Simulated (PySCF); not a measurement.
CH3AlCl2

Input file:

```
{"job": {"kind": "sp", "xc": "M06-2X", "basis": "def2-TZVP", "grid": 3}, "charge": 0, "multiplicity": 1}
C     -0.791471    -0.179421     0.533905
Al     0.764849     0.156075    -0.558527
Cl     2.058335    -1.367708    -1.196348
Cl     1.281531     2.095775    -1.167297
H     -0.618499     0.199506     1.555324
H     -1.024098    -1.252323     0.605636
H     -1.673033     0.350961     0.140331
```

Command:

```sh
OMP_NUM_THREADS=1 python redox_run.py task.json out
```

Geometry: PBE0-D3(BJ)/def2-SVP.

Computed with PySCF 2.14.0, density-fitted response routines, DFT single point, gas phase, functional M06-2X.

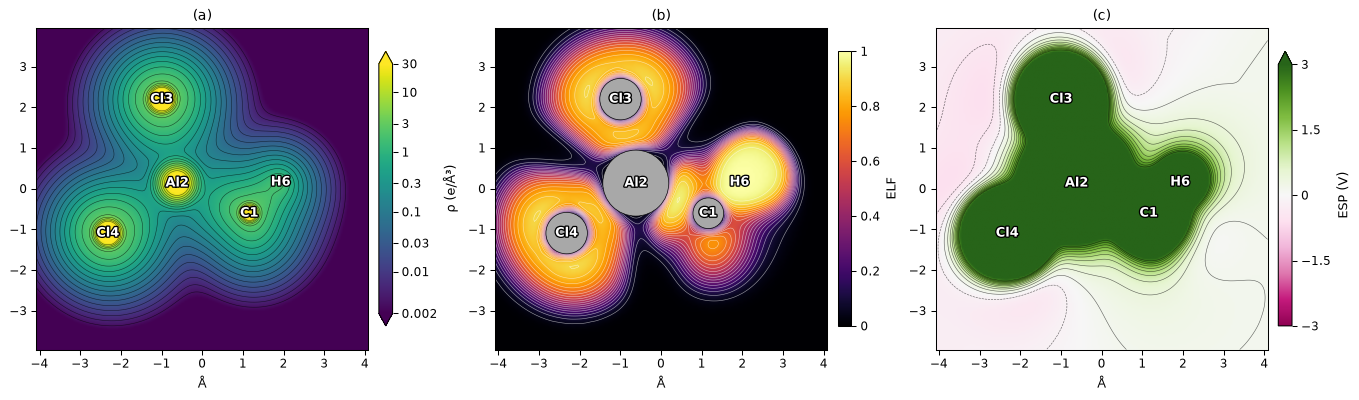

Figure 1. (a) electron density; (b) electron localisation function; (c) electrostatic potential on the plane of atoms Cl3, Al2 and Cl4. Grey discs cover the atomic cores in the ELF map.

**What do the fields say about this system?**

Atoms in the plane: C, Al, Cl and H.
C–Al (1.93 Å): ρ is about 0.74 e/Å³ halfway; the ELF peaks at about 0.95 between the atoms (a shared but strongly polarised pair).
Al–Cl (2.10 Å): ρ is about 0.74 e/Å³ halfway; the ELF peaks at about 0.85 in the valence shell of Cl, 0.9 Å from its nucleus, and is about 0.80 at the midpoint.
C–H (1.10 Å): ρ at the midpoint is about 1.9 e/Å³; the ELF climbs to about 1 towards the hydrogen, as it does in any bond to H (an ordinary covalent bond to hydrogen).
The ELF also peaks beside Cl4 and Cl3, away from the bonds: lone-pair regions.
In this plane, outside the dense part of the molecule, the potential is most negative (−0.6 V) near Cl4.

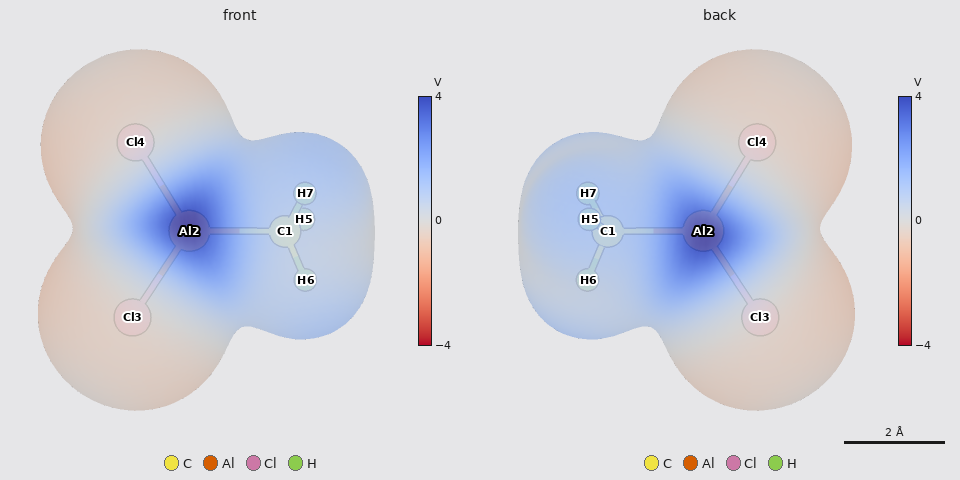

Figure 2. The electrostatic potential painted on the density surface at 0.002 e/bohr³, seen from the front and from behind; the colour scale runs from red (negative) to blue (positive).

**Where is the surface potential most negative and most positive?**

The most negative region (about −0.6 V) lies over Cl3 and Cl4, the most positive (about +3.8 V) over Al2.

The PySCF run behind this (7 atoms in its input) took 10 s of wall time on one thread of Arm Neoverse V2, with a peak memory of 0.72 GiB. The host was shared with other jobs.
